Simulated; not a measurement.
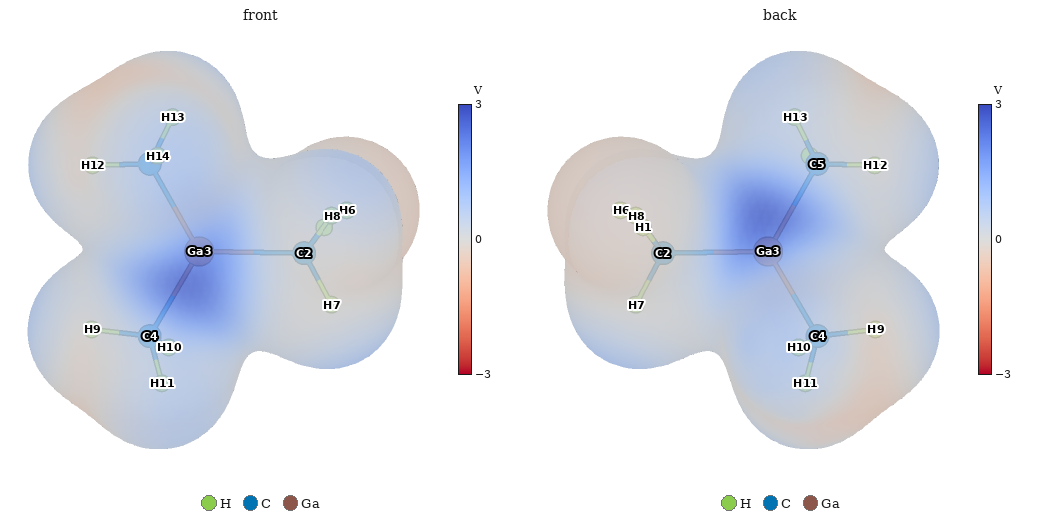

The picture shows: C₃H₉Ga···H (doublet). The molecular electrostatic potential painted on the density surface at 0.002 e/bohr³, seen from the front and from behind; the colour scale runs from red (negative) to blue (positive).

A transition-state structure; geometry: PBE0-D4/def2-TZVP.

All numbers below come from UKS PBE0-D4/def2-TZVPP.

Input

```
crystal:
  periodic: [false, false, false]
  atoms:
    - {symbol: H, position_ang: [0.423364, -2.250718, -0.249911]}
    - {symbol: C, position_ang: [1.195194, -1.240945, 0.164204]}
    - {symbol: Ga, position_ang: [0.016928, 0.328619, 0.061118]}
    - {symbol: C, position_ang: [-1.077584, 0.771123, 1.639132]}
    - {symbol: C, position_ang: [-0.053662, 1.324505, -1.638044]}
    - {symbol: H, position_ang: [0.013251, -3.058717, -0.515630]}
    - {symbol: H, position_ang: [1.485849, -1.615879, 1.146139]}
    - {symbol: H, position_ang: [2.016655, -1.327891, -0.547723]}
    - {symbol: H, position_ang: [-1.723043, 1.634918, 1.474378]}
    - {symbol: H, position_ang: [-1.705221, -0.083116, 1.909722]}
    - {symbol: H, position_ang: [-0.436909, 0.977425, 2.501143]}
    - {symbol: H, position_ang: [-0.826217, 2.094708, -1.641653]}
    - {symbol: H, position_ang: [-0.238469, 0.640651, -2.471152]}
    - {symbol: H, position_ang: [0.909863, 1.805316, -1.831623]}
basis:
  gaussian: {orbitals: def2-TZVPP}
magnetization: {spin_polarized: true, initial_magnetization: 1}
hamiltonian: {xc: pbe0, dispersion: d4}
output: {orbitals: {seedname: orbitals}}
```

Command:

```sh
dft run in.yaml --threads 4 --pin off --events-out ev --progress --plain --max-ram 46080MiB --backend cpu
```

Question: Where is the surface potential most negative and most positive?

Answer: The most negative region (about −0.4 V) lies over C4 and C5, the most positive (about +2.5 V) over Ga3.

The PBE0-D4/def2-TZVPP run behind this (14 atoms in its input) took 6.5 s on 4 threads of AMD EPYC 7R13. The host was shared, and the program was a development build.
